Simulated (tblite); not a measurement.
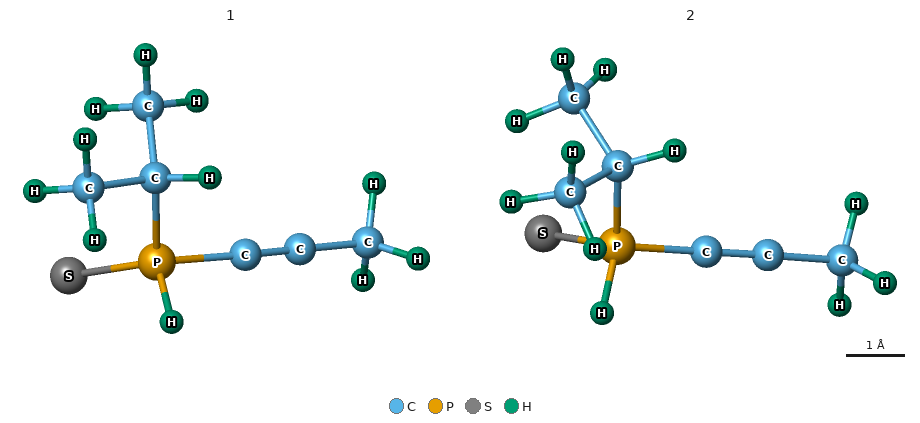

Two geometries of C6H11PS, drawn at one scale. One is the start of a relaxation, the other its converged end. Style: ball-and-stick. Shown from a free direction.

All numbers below come from GFN2-xTB geometry optimisation, gas phase in tblite. 

Question: Which geometry has the lower energy?

Answer: Structure 1 is the relaxed one. The atom that moves furthest after the best rigid fit is an H atom (1.05 Å). Largest moves by element: H 1.05 Å, S 0.81 Å, C 0.61 Å, P 0.33 Å. Near-neighbour distances that change, for instance: P–S 1.756 → 1.931 Å, C–P 1.804 → 1.856 Å, C–C 1.484 → 1.441 Å, C–H 1.127 → 1.088 Å. Among the angles between lasting bonds that change: C–P–H 111.2° → 100.9°, C–C–P 179.4° → 170.2°, C–C–C 105.0° → 112.3°. Among other motions, groups turn about C–P by about 35°. Over 115 geometry steps the energy falls by 34.7 kcal/mol.

Run time: the GFN2-xTB geometry optimisation behind this (19 atoms in its input) took 0.92 s on one thread of Arm Neoverse V1, with a peak memory of 0.18 GiB. The host was shared, so the time is rough.
